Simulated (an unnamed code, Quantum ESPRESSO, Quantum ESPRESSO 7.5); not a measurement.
**Gate doping of honeycomb InP, 1 layer**

How rigid are the bands of honeycomb InP, 1 layer under field-effect doping?

Calculated with Quantum ESPRESSO 7.5; plane-wave DFT, LDA, GBRV ultrasoft pseudopotentials (geometry by the unnamed code with PAW datasets; geometry under PBE).

## Step 1: The starting structure

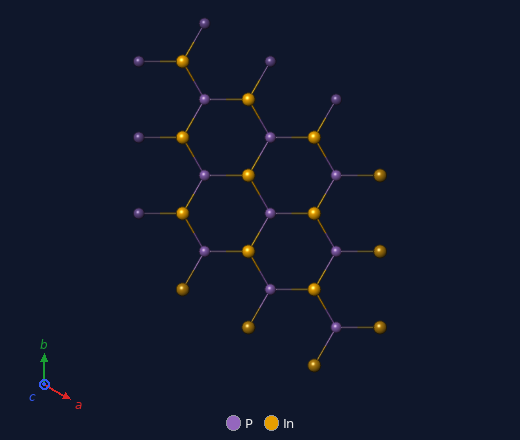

The starting structure, seen from above (phosphorus purple, indium orange). 3×3×1 cells are drawn. Some periodic images of atoms are drawn too.

The cell holds 2 atoms: 1 P and 1 In. Its edges and angles: a = 4.250 Å, b = 4.250 Å, c = 22.500 Å, α = 90.0°, β = 90.0°, γ = 120.0°. It derives from InP. Vacuum lies along c.

This sheet is a model structure: its symmetry is held, and its stability is not tested here.

## Step 2: Geometry from the unnamed code

A relaxation in the unnamed code fixes the structure of this slab for the runs on it.

input.yaml

```yaml
crystal:
  lattice:
    - [4.25, 0.0, 0.0]
    - [-2.125, 3.6806079661, 0.0]
    - [0.0, 0.0, 22.5]
  atoms:
    - { symbol: P, position: [0.6666666667, 0.3333333333, 0.4888888889] }
    - { symbol: In, position: [0.3333333333, 0.6666666667, 0.5111111111] }
kpoints:
  mp_grid: { grid: [6, 6, 1] }
hamiltonian:
  xc: pbe
scf:
  occupations: { method: fermi_dirac, width: 0.05 }
  convergence: { dr2_threshold: 1.0e-08 }
efield:
  axis: 3
  dipole_correction: true
  ramp_position: 0.97
  ramp_width: 0.04
relax:
  f_tol: 0.01
  cell: { fix: [c, alpha, beta] }
output:
  write_potential: true
  write_density: true
  volumetric_format: npy
```

The run is started by

```
$ dft run input.yaml --threads 4 --pin off --max-ram 8192MiB --backend cpu --events-out ev --progress --plain --runs-dir out
```

Numbers of over 12 decimals in the logs are rounded to 6 here.

The log of the run:

```text
Warning: relax.cell: scf.convergence.dr2_threshold = 1e-8 eV is looser than the 2e-10 eV advised for a relaxation that steers and ends on the stress (1e-10 eV for each atom of the cell: 2). What an SCF threshold leaves in a stress goes as its square root, and in the free energy as the threshold itself, and one threshold admits the most on a small cell: [figures from the program's tests cut] Set scf.convergence.dr2_threshold to 2e-10 eV or tighter. The threshold is an SCF's pass mark: one that does not reach it within its budget of iterations ends unconverged, or closes short of it on a stop that the run arms, and scf.convergence.dr2_threshold's page says what that costs each kind of run
Engine: dft, aarch64-unknown-linux-gnu
Pseudopotentials: kind: paw
Pseudopotential: P, paw, valence charge 5, recommended cutoff 420 eV (normal), P.paw
Pseudopotential: In, paw, valence charge 13, recommended cutoff 420 eV (normal), In.paw
Functional definition: PBE
  parameter kappa = 0.804
  parameter beta = 0.066725
  exchange = pbe_x(kappa = kappa, mu = beta*pi^2/3)
  correlation = pbe_c(beta = beta)
Crystal: 2 atoms, lattice volume = 351.958 Å³
Basis set: ecut = 420 eV, 6861 PW (Γ), exchange–correlation on 60×60×320 points (8 copies of the dense FFT grid, shifted against one another)
Bands: 13, of which v1, the nominal top of the filled ones, is band 9 counted from 1 (8 counted from 0)
Symmetry: 6 space group operations
Space group: P3m1 (ITA 156), of the structure as read, at distance tolerance 7.1e-5 Å
k-points: 7 of 36 (time reversal used)
Non-local potential: P, projectors of the file, l = 0: 2, l = 1: 2, l = 2: 2
Non-local potential: In, projectors of the file, l = 0: 2, l = 1: 2, l = 2: 2, l = 3: 2
PAW form: soft (Blöchl's): semilocal exchange-correlation on the pseudo side does not see the compensation charge
PAW one-centre angular grid: P, 110 points (default); XC on 64 Gauss nodes
PAW one-centre angular grid: In, 590 points (default); XC on 64 Gauss nodes
Initial density: superposition of atomic densities (neutral atoms: chi_scale 0, normalization atom), corrected by the library's trained network
Initial wavefunctions: pseudopotential atomic-orbital guess
Functional: x = pbe(κ = 0.804, μ = 0.219515), c = pbe(β = 0.066725)
SCF iter   1: F=—  HF=-6353.123252 eV  |F-HF|=—  |Δ(HF+E_count)|=         —  Δρ=1.59e-3  dr2=1.49e-2  ethr=1.77e-3  p=0.076 e·Å  D=3.93e-2 V/Å  ΔV_dip=-0.88 eV  dr2_dipole=4.06e-5  V_vac-E_F(+/−)=4.22/5.11 eV  ⟨swp⟩=8.1  Hψ=694  notcnv=0
efield: sawtooth ramp at fractional position 0.9700 (set: `efield.ramp_position`, or a place that a band, a saddle search or an elastic batch's reference lends), width 0.0400; the density the first Hamiltonian is built on has a dipole p = 0.076 e·Å; the dipole correction subtracts the counter field D = 3.93e-2 V/Å, which shifts the + side's vacuum level by -0.88 eV against the − side's; the planar-averaged density in the ramp window peaks in size at 1.0e-7 e/Å³
preconditioner: auto → none  [insulator: Δε(μ)=0.883 eV  Ē_g=13.775 eV  σ=0.050 eV  W_gap=1.00  n_scr=10 (ndim 8)  ℏωp=8.4 eV  f_vac=0.775  D(μ)=0.00/eV (n_scr^D=0)  ε∞_Penn≈1.4]
SCF iter   2: F=—  HF=-6353.123913 eV  |F-HF|=—  |Δ(HF+E_count)|=   6.61e-4  Δρ=5.59e-4  dr2=1.49e-3  ethr=8.30e-5  p=0.083 e·Å  D=4.25e-2 V/Å  ΔV_dip=-0.96 eV  dr2_dipole=4.59e-6  V_vac-E_F(+/−)=4.20/5.16 eV  ⟨swp⟩=3.0  Hψ=243  notcnv=0
SCF iter   3: F=—  HF=-6353.124856 eV  |F-HF|=—  |Δ(HF+E_count)|=   9.43e-4  Δρ=2.49e-4  dr2=3.85e-4  ethr=8.26e-6  p=0.085 e·Å  D=4.37e-2 V/Å  ΔV_dip=-0.98 eV  dr2_dipole=5.29e-6  V_vac-E_F(+/−)=4.17/5.15 eV  ⟨swp⟩=3.1  Hψ=198  notcnv=0
SCF iter   4: F=—  HF=-6353.125245 eV  |F-HF|=—  |Δ(HF+E_count)|=   3.89e-4  Δρ=1.58e-4  dr2=4.44e-4  ethr=2.14e-6  p=0.082 e·Å  D=4.22e-2 V/Å  ΔV_dip=-0.95 eV  dr2_dipole=6.00e-5  V_vac-E_F(+/−)=4.19/5.14 eV  ⟨swp⟩=3.3  Hψ=200  notcnv=0
SCF iter   5: F=—  HF=-6353.125186 eV  |F-HF|=—  |Δ(HF+E_count)|=   5.85e-5  Δρ=4.73e-5  dr2=2.34e-5  ethr=2.14e-6  p=0.086 e·Å  D=4.42e-2 V/Å  ΔV_dip=-0.99 eV  dr2_dipole=2.51e-6  V_vac-E_F(+/−)=4.16/5.16 eV  ⟨swp⟩=3.0  Hψ=157  notcnv=0
SCF iter   6: F=—  HF=-6353.125195 eV  |F-HF|=—  |Δ(HF+E_count)|=   9.16e-6  Δρ=1.50e-5  dr2=6.95e-7  ethr=1.30e-7  p=0.085 e·Å  D=4.39e-2 V/Å  ΔV_dip=-0.99 eV  dr2_dipole=1.15e-8  V_vac-E_F(+/−)=4.17/5.15 eV  ⟨swp⟩=2.4  Hψ=133  notcnv=0
SCF iter   7: F=—  HF=-6353.125137 eV  |F-HF|=—  |Δ(HF+E_count)|=   5.88e-5  Δρ=3.27e-6  dr2=5.56e-8  ethr=3.86e-9  p=0.085 e·Å  D=4.39e-2 V/Å  ΔV_dip=-0.99 eV  dr2_dipole=3.46e-9  V_vac-E_F(+/−)=4.17/5.15 eV  ⟨swp⟩=2.4  Hψ=149  notcnv=0
SCF iter   8: F=-6353.125137 eV  HF=-6353.125137 eV  |F-HF|=8.81e-9  |Δ(HF+E_count)|=   4.35e-8  Δρ=6.88e-7  dr2=1.38e-9  ethr=5.56e-11  p=0.085 e·Å  D=4.39e-2 V/Å  ΔV_dip=-0.99 eV  dr2_dipole=3.05e-12  V_vac-E_F(+/−)=4.17/5.15 eV  ⟨swp⟩=9.9  Hψ=568  notcnv=0
SCF 1 converged in 8 iterations: F = -6353.125137 eV  dr2 = 1.38e-9
  greatest PAW one-centre occupation: 0.982 electrons in one spin orbital (limit 2), on the In atom at site 1 (counted from 0), in its partial waves of l = 2
relax step   1: F+E_penalty+E_count = -6353.12513657 eV  Δ(F+E_penalty+E_count) = +0.000e0 eV  max|allowed force component| = 3.930e-2 eV/Å  Δτ_max = 0.0000 Å  P = -0.153 GPa  Ω = 351.958 Å³  fix = [c, alpha, beta]  reactions: c -0.009 GPa  (8 SCF iters, accepted)
Crystal: 2 atoms, lattice volume = 348.511 Å³
Basis set: ecut = 420 eV, 6753 PW (Γ), exchange–correlation on 60×60×320 points (8 copies of the dense FFT grid, shifted against one another)
Initial density: handed on by an earlier stage of this run
Initial wavefunctions: those handed on with the density
iter 1 solved again at ethr=3.40e-6 eV; its pass at ethr=3.10e-3 eV (dr2=6.13e-4 eV) is discarded
SCF iter   1: F=—  HF=-6353.128703 eV  |F-HF|=—  |Δ(HF+E_count)|=         —  Δρ=2.75e-4  dr2=6.74e-4  ethr=3.40e-6  p=0.085 e·Å  D=4.39e-2 V/Å  ΔV_dip=-0.99 eV  dr2_dipole=1.30e-5  V_vac-E_F(+/−)=4.16/5.15 eV  ⟨swp⟩=2.4  Hψ=690  notcnv=0
efield: sawtooth ramp at fractional position 0.9700 (set: `efield.ramp_position`, or a place that a band, a saddle search or an elastic batch's reference lends), width 0.0400; the density the first Hamiltonian is built on has a dipole p = 0.085 e·Å; the dipole correction subtracts the counter field D = 4.39e-2 V/Å, which shifts the + side's vacuum level by -0.99 eV against the − side's; the planar-averaged density in the ramp window peaks in size at 1.1e-7 e/Å³
[...]
preconditioner: auto → none  [insulator: Δε(μ)=1.055 eV  Ē_g=13.827 eV  σ=0.050 eV  W_gap=1.00  n_scr=10 (ndim 8)  ℏωp=8.5 eV  f_vac=0.773  D(μ)=0.00/eV (n_scr^D=0)  ε∞_Penn≈1.4]
SCF iter   2: F=—  HF=-6353.128885 eV  |F-HF|=—  |Δ(HF+E_count)|=   2.08e-5  Δρ=7.49e-5  dr2=7.60e-5  ethr=6.71e-7  p=0.086 e·Å  D=4.50e-2 V/Å  ΔV_dip=-1.01 eV  dr2_dipole=8.84e-6  V_vac-E_F(+/−)=4.10/5.11 eV  ⟨swp⟩=3.0  Hψ=167  notcnv=0
SCF iter   3: F=—  HF=-6353.128873 eV  |F-HF|=—  |Δ(HF+E_count)|=   1.25e-5  Δρ=3.18e-5  dr2=1.27e-5  ethr=4.22e-7  p=0.085 e·Å  D=4.41e-2 V/Å  ΔV_dip=-0.99 eV  dr2_dipole=1.52e-6  V_vac-E_F(+/−)=4.11/5.10 eV  ⟨swp⟩=3.0  Hψ=154  notcnv=0
SCF iter   4: F=—  HF=-6353.128871 eV  |F-HF|=—  |Δ(HF+E_count)|=   2.16e-6  Δρ=1.53e-5  dr2=7.22e-7  ethr=7.04e-8  p=0.085 e·Å  D=4.43e-2 V/Å  ΔV_dip=-1.00 eV  dr2_dipole=1.66e-8  V_vac-E_F(+/−)=4.11/5.10 eV  ⟨swp⟩=2.1  Hψ=112  notcnv=0
SCF iter   5: F=—  HF=-6353.128814 eV  |F-HF|=—  |Δ(HF+E_count)|=   5.66e-5  Δρ=4.44e-6  dr2=6.84e-8  ethr=4.01e-9  p=0.085 e·Å  D=4.44e-2 V/Å  ΔV_dip=-1.00 eV  dr2_dipole=3.85e-9  V_vac-E_F(+/−)=4.11/5.10 eV  ⟨swp⟩=2.0  Hψ=115  notcnv=0
SCF iter   6: F=-6353.128814 eV  HF=-6353.128814 eV  |F-HF|=1.67e-9  |Δ(HF+E_count)|=   2.26e-8  Δρ=6.84e-7  dr2=1.13e-9  ethr=5.56e-11  p=0.085 e·Å  D=4.44e-2 V/Å  ΔV_dip=-1.00 eV  dr2_dipole=2.85e-12  V_vac-E_F(+/−)=4.11/5.10 eV  ⟨swp⟩=8.6  Hψ=688  notcnv=0
SCF 3 converged in 6 iterations: F = -6353.128814 eV  dr2 = 1.13e-9
relax step   3: F+E_penalty+E_count = -6353.12881394 eV  Δ(F+E_penalty+E_count) = -3.570e-4 eV  max|allowed force component| = 4.526e-5 eV/Å  Δτ_max = 0.0009 Å  P = +0.002 GPa  Ω = 347.065 Å³  energy of the carried Pulay correction = +1.595e-4 eV  fix = [c, alpha, beta]  reactions: c +0.000 GPa  (6 SCF iters, accepted)
Initial wavefunctions: pseudopotential atomic-orbital guess (no wavefunctions were taken with the density)
iter 1 solved again at ethr=3.04e-7 eV; its pass at ethr=3.10e-3 eV (dr2=5.47e-5 eV) is discarded
SCF iter   1: F=—  HF=-6353.128705 eV  |F-HF|=—  |Δ(HF+E_count)|=         —  Δρ=8.72e-6  dr2=4.75e-8  ethr=3.04e-7  p=0.085 e·Å  D=4.44e-2 V/Å  ΔV_dip=-1.00 eV  dr2_dipole=1.17e-11  V_vac-E_F(+/−)=4.11/5.10 eV  ⟨swp⟩=4.0  Hψ=976  notcnv=0
efield: sawtooth ramp at fractional position 0.9700 (set: `efield.ramp_position`, or a place that a band, a saddle search or an elastic batch's reference lends), width 0.0400; the density the first Hamiltonian is built on has a dipole p = 0.085 e·Å; the dipole correction subtracts the counter field D = 4.44e-2 V/Å, which shifts the + side's vacuum level by -1.00 eV against the − side's; the planar-averaged density in the ramp window peaks in size at 1.1e-7 e/Å³
eigensolver tolerance schedule: the retry pair's looser diagonalisation over-reported the residual by 1150.89 of it (diagonalisation noise at 0.13 of the residual, at the tolerance the schedule requests for it); recorded, not acted on — ethr = c·dr2/N_el stays at c = 1.0e-1
preconditioner: auto → none  [insulator: Δε(μ)=1.055 eV  Ē_g=13.825 eV  σ=0.050 eV  W_gap=1.00  n_scr=10 (ndim 8)  ℏωp=8.5 eV  f_vac=0.774  D(μ)=0.00/eV (n_scr^D=0)  ε∞_Penn≈1.4]
SCF iter   2: F=—  HF=-6353.128647 eV  |F-HF|=—  |Δ(HF+E_count)|=   5.71e-5  Δρ=3.96e-6  dr2=9.29e-9  ethr=5.56e-11  p=0.085 e·Å  D=4.44e-2 V/Å  ΔV_dip=-1.00 eV  dr2_dipole=2.84e-11  V_vac-E_F(+/−)=4.11/5.10 eV  ⟨swp⟩=13.4  Hψ=921  notcnv=0
SCF iter   3: F=-6353.128647 eV  HF=-6353.128647 eV  |F-HF|=3.64e-9  |Δ(HF+E_count)|=   1.67e-8  Δρ=8.26e-7  dr2=4.48e-9  ethr=5.16e-11  p=0.085 e·Å  D=4.44e-2 V/Å  ΔV_dip=-1.00 eV  dr2_dipole=5.66e-10  V_vac-E_F(+/−)=4.11/5.10 eV  ⟨swp⟩=6.6  Hψ=552  notcnv=0
SCF 4 converged in 3 iterations: F = -6353.128647 eV  dr2 = 4.48e-9
relax step   4: F+E_penalty+E_count = -6353.12864744 eV  Δ(F+E_penalty+E_count) = +1.665e-4 eV  max|allowed force component| = 8.671e-6 eV/Å  Δτ_max = 0.0000 Å  P = +0.002 GPa  Ω = 347.065 Å³  fix = [c, alpha, beta]  reactions: c -0.000 GPa  stress off target by 2.96e-3 GPa on what of the cell is left free  SCF on the basis re-selected at this cell (its energy is not comparable with the rows above)  (3 SCF iters)
basis re-selected at this cell: Δ(F+E_penalty+E_count) = +1.665e-4 eV, ΔP = -0.000 GPa vs the last step (what re-selecting the basis moved, of the pressure what is left beyond the Pulay correction that the steps carried, after the strain that the cell walked since its last selection, with what the two solves' SCF thresholds leave and, on support functions, any second-order correction that the steps lacked; it is no m [...]
WARN: The output density's exchange-correlation potential varies sharply where the density is thin. Do not read a vacuum level from v_tot or v_xc, or from such a field of the output density. On a cell that repeats whose density bears no net charge and no dipole along the vacuum's axis use v_es (v_loc + v_h of the components); under efield.dipole_correction with no amplitude use v_es + v_field, which holds any externa [...]
SCF converged after 3 iterations
Free energy (F): -6353.128647 eV
Harris-Foulkes:  -6353.128647 eV  (|F-HF|=3.64e-9)
Internal energy: -6353.128645 eV  (E = F + TS)
E sigma→0 (E₀):  -6353.128646 eV
Entropy (-TS):   -0.000002 eV (-0.001 meV/atom)
Fermi energy:    -2.905041 eV
Dipole field:    D = 0.044356 V/Å  (p = 0.085076 e·Å, saw-weighted, corrected)
Work function:   Φ+ = 4.1054 eV   Φ− = 5.1035 eV
Levels:          The Fermi level and band energies are counted from a zero that moves with the ramp; work functions are not
--- Per-component energies (eV) ---
  E_band       = -232.559285
  E_kinetic    = 310.685663
  E_local      = -7247.639432  (includes V_loc(G=0)·N_el)
  E_nonlocal   = 400.989181
  E_hartree    = 3386.134134
  E_xc         = -275.256778
  E_vxc        = -157.885152  (∫ρ·V_xc dr)
  E_paw        = -4724.145736  (= ΣΔE_a)
  E_vpaw       = -310.713597  (= ΣTr[D̂ρ^β])
  E_aug_tail   = 0.000029  (compensation charges beyond the density's cutoff)
  E_efield     = 0.001887  (sawtooth field / dipole correction)
  E_vefield    = -0.264088  (∫n·V_field dr)
  E_ewald      = 1796.102406
  E_smearing   = -0.000002  (= −TS)
  E_closure    = -0.000000  (closes the sum)
  Σ components = -6353.128647   (vs F -6353.128647, Δ=0.00e0)
--- Forces (eV/Å), atoms counted from 1 ---
  atom   1  P      0.00000000     0.00000000     0.00002450
  atom   2  In    -0.00000000    -0.00000000     0.00000715
  max |Σ_I F_I| component: 3.16e-5 eV/Å
--- Stress (GPa, compression-positive) ---
        0.002963       0.000000      -0.000000
        0.000000       0.002963      -0.000000
       -0.000000      -0.000000      -0.000017
  P = ⅓ Tr σ = 0.0020 GPa (0.020 kbar)
--- Band table (eV; the first three rows and the last of 7) ---
  k-point 0: bands = [... 5 lower, -13.5107, -5.4019, -3.6546, -3.6546, -2.3956, 0.0853, 1.4291, 1.4990]
  k-point 1: bands = [... 5 lower, -13.2807, -5.8358, -4.7391, -4.0571, -1.2062, 0.2503, 1.3475, 1.7224]
  k-point 2: bands = [... 5 lower, -12.6801, -7.6605, -4.6813, -4.2717, -1.1229, -0.2303, 1.8711, 2.6418]
  k-point 6: bands = [... 5 lower, -11.9997, -8.5870, -6.2962, -3.4505, -1.3101, 1.9584, 1.9615, 3.3162]
--- Relaxed structure (3 steps of the walk, 3 accepted, 1 SCFs on fresh bases) ---
  F+E_penalty+E_count = -6353.12864744 eV   max|allowed force component| = 8.671e-6 eV/Å   (the final SCF, on the basis selected at the relaxed cell)
  cell:  # Å, volume = 347.0646 Å³
    - [4.220351, 0.0, 0]
    - [-2.110176, 3.654931, 0]
    - [0, 0, 22.5]
  atoms:
    - { symbol: P, position: [0.666667, 0.333333, 0.488951] }
    - { symbol: In, position: [0.333333, 0.666667, 0.511049] }
```

Run time: 3.3 s. Hardware: 4 threads of Arm Neoverse V2, shared host; peak memory 0.53 GiB.

Step by step:

| step | energy less that of the first step (eV) | largest force component (eV/Å) | pressure (GPa) | volume (Å³) |
| --- | --- | --- | --- | --- |
| 1 | 0.0000 | 0.0393 | -0.15 | 351.96 |
| 2 | -0.0033 | 0.0137 | -0.05 | 348.51 |
| 3 | -0.0037 | 0.0000 | 0.00 | 347.06 |
| 4* | -0.0035 | 0.0000 | 0.00 | 347.06 |

Relaxation steps marked * repeat the geometry before them on a plane-wave basis chosen anew for their cell, so energy and pressure can jump there.

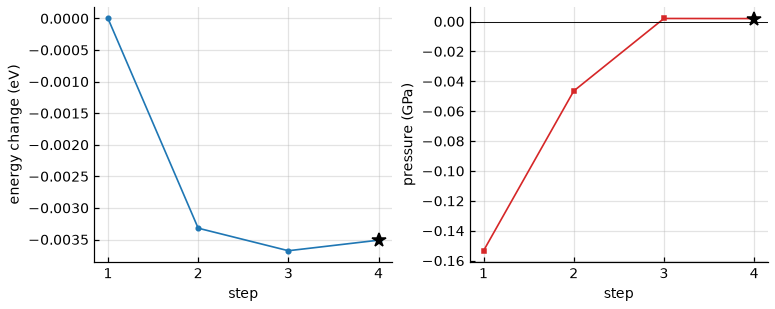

Energy and pressure along the relaxation. Stars mark steps on a basis chosen anew.

| cell as run | before | after | change |
| --- | --- | --- | --- |
| a (Å) | 4.250 | 4.220 | -0.7 % |
| b (Å) | 4.250 | 4.220 | -0.7 % |

Final coordinates:

```xyz
2
Lattice="4.2204 0.0000 0.0000 -2.1102 3.6549 0.0000 0.0000 0.0000 22.5000" Properties=species:S:1:pos:R:3
P     2.1102    1.2183   11.0014
In    0.0000    2.4366   11.4986
```

Read from the output:

```
free energy                                                      : -6353.1286 eV
Fermi energy                                                     : -2.905 eV
gap by band count                                                : 1.055 eV
symmetry operations                                              : 6
dipole along the normal                                          : 0.08508 e·Å
vacuum level at the upper face over a Fermi level inside the gap : 4.105 eV
vacuum level at the lower face over a Fermi level inside the gap : 5.103 eV
```

[end of part 1 of 7]

[Logs are printed without paths, hosts, clocks, repeated set-up lines and the standing remarks that a program may print on its own settings, such as how far it seeks lower states.]

[Hosts, paths, dates, database ids (printed as entryN), source tags and the programs' standing remarks are cut or masked in the printed files.]

[Maps of the electrostatic potential energy from the unnamed code leave out the sawtooth potential of an applied field or a dipole correction, so their vacuum need not be flat; planar profiles and work functions include it.]
